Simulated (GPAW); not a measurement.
# HBr: geometry relaxation (part 3 of 3)

HBr, SMILES Br; RPBE/sz(dzp), UKS, dispersion D4, scalar-relativistic datasets (GPAW 26.7.0). The atoms were displaced at random from an optimised geometry.

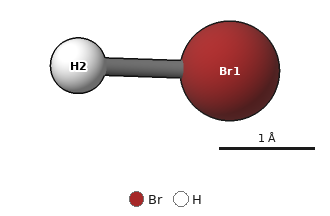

Figure 1. The geometry at step 4 of the log (ball-and-stick view, seen at a tilt; atoms are numbered from 1 in the order of the input).

**The program's output, continued**
```
Local magnetic moments
|        x |        y |         z |
|----------|----------|-----------|
| 0.000000 | 0.000000 |  0.000000 |  # Br   0
| 0.000000 | 0.000000 | -0.000000 |  # H    1

Fermi level: -4.545
Eigenvalues  # (at kpt = [0.000, 0.000, 0.000])
| band index |      eig [eV] | occ [0-1] |      eig [eV] | occ [0-1] |
|------------|---------------|-----------|---------------|-----------|
|          0 |       -19.698 |     1.000 |       -19.698 |     1.000 |
|          1 |       -10.411 |     1.000 |       -10.411 |     1.000 |
|          2 |        -6.789 |     1.000 |        -6.789 |     1.000 |
|          3 |        -6.788 |     1.000 |        -6.788 |     1.000 |
|          4 |        -2.302 |     0.000 |        -2.302 |     0.000 |

Gap: 4.487 eV
Transition (v -> c):
  (s=0, k=0, n=3, [0.00, 0.00, 0.00]) -> (s=1, k=0, n=4, [0.00, 0.00, 0.00])
No difference between direct/indirect transitions
vacuum-level: 0.000  # V

Forces  # eV/Ang
|        x |        y |        z |
|----------|----------|----------|
|  0.52372 | -0.26655 |  0.29247 |  # Br   0
| -0.52426 |  0.28085 | -0.28360 |  # H    1

Force computation time: 0.025  # s
FIRE:    4 00:00:18       -3.580902        0.658492
       .-------------------------.
      /|                         |
     / |                         |
    /  |                         |
   /   |                         |
  /    |                         |
 *     |                         |
 |     |                         |
 |     |                         |
 |     |          H              |
 |     |        Br               |
 |     |                         |
 |     |                         |
 |     .-------------------------.
 |    /                         /
 |   /                         /
 |  /                         /
 | /                         /
 |/                         /
 *-------------------------*

Atoms  # Å, Bohr magnetons
|   | symbol |        x |        y |        z |    initial magnetic moments |
|---|--------|----------|----------|----------|-----------------------------|
| 0 |     Br | 4.552488 | 5.139996 | 4.844893 | ( 0.0000,  0.0000,  0.0000) |
| 1 |      H | 5.847393 | 4.460235 | 5.555369 | ( 0.0000,  0.0000, -0.0000) |

Unit cell  # Å
| periodic |         x |        y |         z |   lengths |    angles |
|----------|-----------|----------|-----------|-----------|-----------|
|       no | 10.400000 | 0.000000 |  0.000000 | 10.400000 | 90.000000 |
|       no |  0.000000 | 9.600000 |  0.000000 |  9.600000 | 90.000000 |
|       no |  0.000000 | 0.000000 | 10.400000 | 10.400000 | 90.000000 |

Initialization done in: 0.489 s

convergence criteria:
- Maximum [total energy] change in last 3 cyles: 0.0005 eV / valence electron
- Maximum integral of absolute [dens]ity change: 0.0001 electrons / valence electron
- Maximum integral of absolute [eigenst]ate change: 4e-08 eV^2 / valence electron
maximum number of iterations: 100

SCF iterations
|iter     |     time |      energy | eigst |  dens |  magmom |
|---------|----------|-------------|-------|-------|---------|
|iter:   1| 00:00:19 |   -3.556182 |      c|       |  +0.0000|
|iter:   2| 00:00:19 |   -3.556135 |      c| -2.70 |  -0.0000|
|iter:   3| 00:00:20 |   -3.555954c|      c| -2.74 |  -0.0000|
|iter:   4| 00:00:20 |   -3.555924c|      c| -3.16 |  +0.0000|
|iter:   5| 00:00:21 |   -3.555921c|      c| -3.59 |  -0.0000|
|iter:   6| 00:00:21 |   -3.555921c|      c| -4.46c|  +0.0000|

Converged in 6 steps
SCF loop duration: 2.438 s (0.406 s/step)
Energy contributions relative to reference atoms: (reference = -70921.434995)

Energy contributions:
  Kinetic:          11.326442
  Coulomb:         -11.362490
  Zero:              0.022789
  External:          0.000000
  Xc:               -3.542662
  Entropy:           0.000000
  Spinorbit:         0.000000
  ----------------------------
  Free energy:      -3.555921
  Extrapolated:     -3.555921

dipole moment: (0.112156, -0.058872, 0.061532)  # |e|*Ang

Total magnetic moment: (0.000000, 0.000000, 0.000000)

Local magnetic moments
|        x |        y |        z |
|----------|----------|----------|
| 0.000000 | 0.000000 | 0.000000 |  # Br   0
| 0.000000 | 0.000000 | 0.000000 |  # H    1

Fermi level: -4.509
Eigenvalues  # (at kpt = [0.000, 0.000, 0.000])
| band index |      eig [eV] | occ [0-1] |      eig [eV] | occ [0-1] |
|------------|---------------|-----------|---------------|-----------|
|          0 |       -19.732 |     1.000 |       -19.732 |     1.000 |
|          1 |       -10.445 |     1.000 |       -10.445 |     1.000 |
|          2 |        -6.799 |     1.000 |        -6.799 |     1.000 |
|          3 |        -6.798 |     1.000 |        -6.798 |     1.000 |
|          4 |        -2.220 |     0.000 |        -2.220 |     0.000 |

Gap: 4.578 eV
Transition (v -> c):
  (s=0, k=0, n=3, [0.00, 0.00, 0.00]) -> (s=1, k=0, n=4, [0.00, 0.00, 0.00])
No difference between direct/indirect transitions
vacuum-level: 0.000  # V

Forces  # eV/Ang
|        x |        y |        z |
|----------|----------|----------|
|  0.38725 | -0.19651 |  0.21832 |  # Br   0
| -0.39459 |  0.21279 | -0.21289 |  # H    1

Force computation time: 0.026  # s
FIRE:    5 00:00:21       -3.587377        0.495906
       .-------------------------.
      /|                         |
     / |                         |
    /  |                         |
   /   |                         |
  /    |                         |
 *     |                         |
 |     |                         |
 |     |                         |
 |     |          H              |
 |     |        Br               |
 |     |                         |
 |     |                         |
 |     .-------------------------.
 |    /                         /
 |   /                         /
 |  /                         /
 | /                         /
 |/                         /
 *-------------------------*

Atoms  # Å, Bohr magnetons
|   | symbol |        x |        y |        z |    initial magnetic moments |
|---|--------|----------|----------|----------|-----------------------------|
| 0 |     Br | 4.557948 | 5.137209 | 4.847938 | ( 0.0000,  0.0000,  0.0000) |
| 1 |      H | 5.841923 | 4.463161 | 5.552408 | ( 0.0000,  0.0000,  0.0000) |

Unit cell  # Å
| periodic |         x |        y |         z |   lengths |    angles |
|----------|-----------|----------|-----------|-----------|-----------|
|       no | 10.400000 | 0.000000 |  0.000000 | 10.400000 | 90.000000 |
|       no |  0.000000 | 9.600000 |  0.000000 |  9.600000 | 90.000000 |
|       no |  0.000000 | 0.000000 | 10.400000 | 10.400000 | 90.000000 |

Initialization done in: 0.478 s

convergence criteria:
- Maximum [total energy] change in last 3 cyles: 0.0005 eV / valence electron
- Maximum integral of absolute [dens]ity change: 0.0001 electrons / valence electron
- Maximum integral of absolute [eigenst]ate change: 4e-08 eV^2 / valence electron
maximum number of iterations: 100

SCF iterations
|iter     |     time |      energy | eigst |  dens |  magmom |
|---------|----------|-------------|-------|-------|---------|
|iter:   1| 00:00:22 |   -3.561576 |      c|       |  -0.0000|
|iter:   2| 00:00:22 |   -3.561507 |      c| -2.62 |  -0.0000|
|iter:   3| 00:00:23 |   -3.561232c|      c| -2.66 |  -0.0000|
|iter:   4| 00:00:23 |   -3.561193c|      c| -3.11 |  -0.0000|
|iter:   5| 00:00:24 |   -3.561190c|      c| -3.52 |  +0.0000|
|iter:   6| 00:00:24 |   -3.561190c|      c| -4.39c|  +0.0000|

Converged in 6 steps
SCF loop duration: 2.407 s (0.401 s/step)
Energy contributions relative to reference atoms: (reference = -70921.434995)

Energy contributions:
  Kinetic:          11.517284
  Coulomb:         -11.510269
  Zero:              0.022332
  External:          0.000000
  Xc:               -3.590538
  Entropy:           0.000000
  Spinorbit:         0.000000
  ----------------------------
  Free energy:      -3.561190
  Extrapolated:     -3.561190

dipole moment: (0.112592, -0.059104, 0.061770)  # |e|*Ang

Total magnetic moment: (0.000000, 0.000000, 0.000000)

Local magnetic moments
|        x |        y |        z |
|----------|----------|----------|
| 0.000000 | 0.000000 | 0.000000 |  # Br   0
| 0.000000 | 0.000000 | 0.000000 |  # H    1

Fermi level: -4.465
Eigenvalues  # (at kpt = [0.000, 0.000, 0.000])
| band index |      eig [eV] | occ [0-1] |      eig [eV] | occ [0-1] |
|------------|---------------|-----------|---------------|-----------|
|          0 |       -19.774 |     1.000 |       -19.774 |     1.000 |
|          1 |       -10.488 |     1.000 |       -10.488 |     1.000 |
|          2 |        -6.811 |     1.000 |        -6.811 |     1.000 |
|          3 |        -6.811 |     1.000 |        -6.811 |     1.000 |
|          4 |        -2.120 |     0.000 |        -2.120 |     0.000 |

Gap: 4.691 eV
Transition (v -> c):
  (s=1, k=0, n=3, [0.00, 0.00, 0.00]) -> (s=0, k=0, n=4, [0.00, 0.00, 0.00])
No difference between direct/indirect transitions
vacuum-level: 0.000  # V

Forces  # eV/Ang
|        x |        y |        z |
|----------|----------|----------|
|  0.21280 | -0.10813 |  0.12156 |  # Br   0
| -0.22322 |  0.12153 | -0.12103 |  # H    1

Force computation time: 0.025  # s
FIRE:    6 00:00:24       -3.592641        0.281135
       .-------------------------.
      /|                         |
     / |                         |
    /  |                         |
   /   |                         |
  /    |                         |
 *     |                         |
 |     |                         |
 |     |                         |
 |     |          H              |
 |     |        Br               |
 |     |                         |
 |     |                         |
 |     .-------------------------.
 |    /                         /
 |   /                         /
 |  /                         /
 | /                         /
 |/                         /
 *-------------------------*

Atoms  # Å, Bohr magnetons
|   | symbol |        x |        y |        z |    initial magnetic moments |
|---|--------|----------|----------|----------|-----------------------------|
| 0 |     Br | 4.563925 | 5.134160 | 4.851286 | ( 0.0000,  0.0000,  0.0000) |
| 1 |      H | 5.835887 | 4.466401 | 5.549139 | ( 0.0000,  0.0000,  0.0000) |

Unit cell  # Å
| periodic |         x |        y |         z |   lengths |    angles |
|----------|-----------|----------|-----------|-----------|-----------|
|       no | 10.400000 | 0.000000 |  0.000000 | 10.400000 | 90.000000 |
|       no |  0.000000 | 9.600000 |  0.000000 |  9.600000 | 90.000000 |
|       no |  0.000000 | 0.000000 | 10.400000 | 10.400000 | 90.000000 |

Initialization done in: 0.491 s

convergence criteria:
- Maximum [total energy] change in last 3 cyles: 0.0005 eV / valence electron
- Maximum integral of absolute [dens]ity change: 0.0001 electrons / valence electron
- Maximum integral of absolute [eigenst]ate change: 4e-08 eV^2 / valence electron
maximum number of iterations: 100

SCF iterations
```

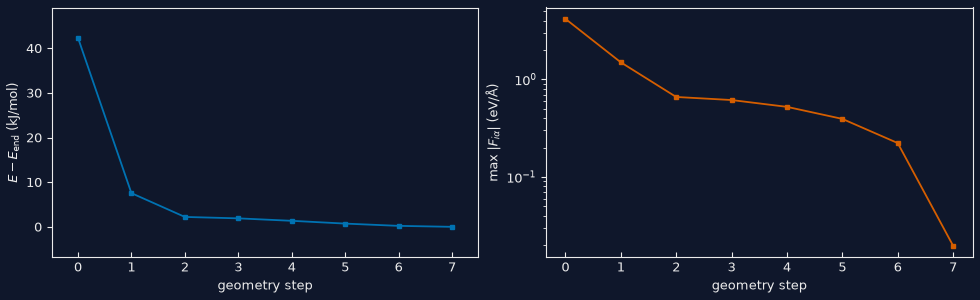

Figure 2. Progress of the relaxation, step by step (steps are counted from 0).

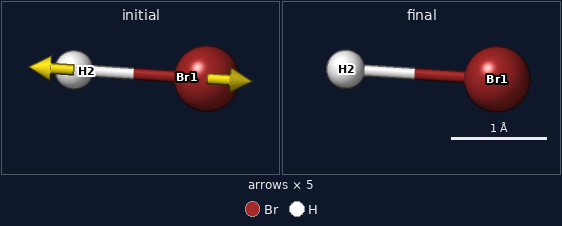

Figure 3. Before (left) and after (right) the relaxation, at one scale (ball-and-stick view, seen at a tilt). The yellow arrows give the displacements, magnified 5 times. The energy falls by 42.3 kJ/mol in 7 geometry steps. The largest force component goes from 4.2 to 0.02 eV/Å. The largest moves after the best rigid fit, 0.098 Å, are those of Br1 and H2. By element the largest moves are Br 0.098 Å, H 0.098 Å. Among the contacts that change: Br1–H2 1.402 → 1.597 Å. (Atoms are counted from 1 in the order of the input.)

```
|iter     |     time |      energy | eigst |  dens |  magmom |
|---------|----------|-------------|-------|-------|---------|
|iter:   1| 00:00:25 |   -3.563904c|      c|       |  +0.0000|
|iter:   2| 00:00:25 |   -3.563822c|      c| -2.58 |  +0.0000|
|iter:   3| 00:00:26 |   -3.563485c|      c| -2.62 |  +0.0000|
|iter:   4| 00:00:26 |   -3.563442c|      c| -3.09 |  +0.0000|
|iter:   5| 00:00:27 |   -3.563438c|      c| -3.50 |  +0.0000|
|iter:   6| 00:00:27 |   -3.563438c|      c| -4.37c|  +0.0000|

Converged in 6 steps
SCF loop duration: 2.468 s (0.411 s/step)
Energy contributions relative to reference atoms: (reference = -70921.434995)

Energy contributions:
  Kinetic:          11.739430
  Coulomb:         -11.680375
  Zero:              0.021901
  External:          0.000000
  Xc:               -3.644394
  Entropy:           0.000000
  Spinorbit:         0.000000
  ----------------------------
  Free energy:      -3.563438
  Extrapolated:     -3.563438

dipole moment: (0.113097, -0.059370, 0.062044)  # |e|*Ang

Total magnetic moment: (0.000000, 0.000000, 0.000000)

Local magnetic moments
|        x |        y |         z |
|----------|----------|-----------|
| 0.000000 | 0.000000 | -0.000000 |  # Br   0
| 0.000000 | 0.000000 | -0.000000 |  # H    1

Fermi level: -4.416
Eigenvalues  # (at kpt = [0.000, 0.000, 0.000])
| band index |      eig [eV] | occ [0-1] |      eig [eV] | occ [0-1] |
|------------|---------------|-----------|---------------|-----------|
|          0 |       -19.822 |     1.000 |       -19.822 |     1.000 |
|          1 |       -10.534 |     1.000 |       -10.534 |     1.000 |
|          2 |        -6.825 |     1.000 |        -6.825 |     1.000 |
|          3 |        -6.825 |     1.000 |        -6.825 |     1.000 |
|          4 |        -2.007 |     0.000 |        -2.007 |     0.000 |

Gap: 4.818 eV
Transition (v -> c):
  (s=1, k=0, n=3, [0.00, 0.00, 0.00]) -> (s=0, k=0, n=4, [0.00, 0.00, 0.00])
No difference between direct/indirect transitions
vacuum-level: 0.000  # V

Forces  # eV/Ang
|        x |        y |        z |
|----------|----------|----------|
|  0.01182 | -0.00363 |  0.00954 |  # Br   0
| -0.02007 |  0.01255 | -0.00982 |  # H    1

Force computation time: 0.025  # s
FIRE:    7 00:00:27       -3.594884        0.025243
Converged: True
Final energy            -3.59488 eV
r(H1-Br0): 1.5971 Ang
```

**Trajectory as extended XYZ (Å, eV, eV/Å), 8 frames, from step=0 to step=7**
```
2
Properties=species:S:1:pos:R:3:forces:R:3 step=0 energy=-3.15596
Br    4.6417    5.0930    4.8936   -4.1802   2.1972  -2.2865
H     5.7583    4.5070    5.5064    4.1720  -2.1932   2.2914
2
Properties=species:S:1:pos:R:3:forces:R:3 step=1 energy=-3.51667
Br    4.5999    5.1150    4.8708   -1.4983   0.7833  -0.8204
H     5.8000    4.4851    5.5293    1.4964  -0.7835   0.8222
2
Properties=species:S:1:pos:R:3:forces:R:3 step=2 energy=-3.57191
Br    4.5431    5.1448    4.8397    0.6616  -0.3399   0.3659
H     5.8567    4.4553    5.5604   -0.6555   0.3483  -0.3561
2
Properties=species:S:1:pos:R:3:forces:R:3 step=3 energy=-3.57521
Br    4.5448    5.1439    4.8406    0.6154  -0.3151   0.3413
H     5.8550    4.4562    5.5595   -0.6115   0.3258  -0.3316
2
Properties=species:S:1:pos:R:3:forces:R:3 step=4 energy=-3.58090
Br    4.5480    5.1423    4.8424    0.5234  -0.2664   0.2923
H     5.8519    4.4578    5.5578   -0.5239   0.2807  -0.2834
2
Properties=species:S:1:pos:R:3:forces:R:3 step=5 energy=-3.58738
Br    4.5525    5.1400    4.8449    0.3869  -0.1963   0.2182
H     5.8474    4.4602    5.5554   -0.3943   0.2126  -0.2127
2
Properties=species:S:1:pos:R:3:forces:R:3 step=6 energy=-3.59264
Br    4.5579    5.1372    4.8479    0.2125  -0.1080   0.1214
H     5.8419    4.4632    5.5524   -0.2229   0.1214  -0.1209
2
Properties=species:S:1:pos:R:3:forces:R:3 step=7 energy=-3.59488
Br    4.5639    5.1342    4.8513    0.0115  -0.0035   0.0094
H     5.8359    4.4664    5.5491   -0.0198   0.0124  -0.0097
```

The run was set up as follows.

**The input (run_relax.py)**
```python
from ase.calculators.mixing import SumCalculator
from ase.io import read, write
from ase.optimize import FIRE
from dftd4.ase import DFTD4
from gpaw import GPAW
from gpaw.utilities.adjust_cell import adjust_cell

system = read('run.xyz')
adjust_cell(system, 4.5, h=0.2)

calc = GPAW(mode='lcao',
            h=0.2,
            symmetry='off',
            spinpol=True,
            maxiter=100,
            xc='RPBE',
            basis='sz(dzp)',
            txt='-')
system.calc = SumCalculator([DFTD4(method='RPBE'), calc])

opt = FIRE(system, trajectory='run.traj')
converged = opt.run(fmax=0.05, steps=100)
print('Converged:', converged)
print(f'Final energy            {system.get_potential_energy():.5f} eV')
print(f'r(H1-Br0): {system.get_distance(1, 0):.4f} Ang')
write('relaxed.xyz', system)
```

**File run.xyz**
```
2

Br    -0.628865     0.291647    -0.252433
H      0.487674    -0.294388     0.360270
```

Run as:
```bash
OMP_NUM_THREADS=1 python run_relax.py
```

**Summary**

| quantity | value |
| --- | --- |
| outcome | converged |
| energy relative to the program's reference atoms | −3.5949 eV |
| dispersion energy | −0.001156 hartree |
| basis functions | 5 |
| largest force | 0.025 eV/Å |
| HOMO | −6.82 eV |
| LUMO | −2.01 eV |
| dipole moment | 0.68 D |
| hardware | 1 thread of Arm Neoverse V2, 24 GiB of memory available, shared host |
| wall time | 28 s |
| peak memory | 0.5 GiB |

**Remarks**

Settings noted for this run: spinpol set to true.
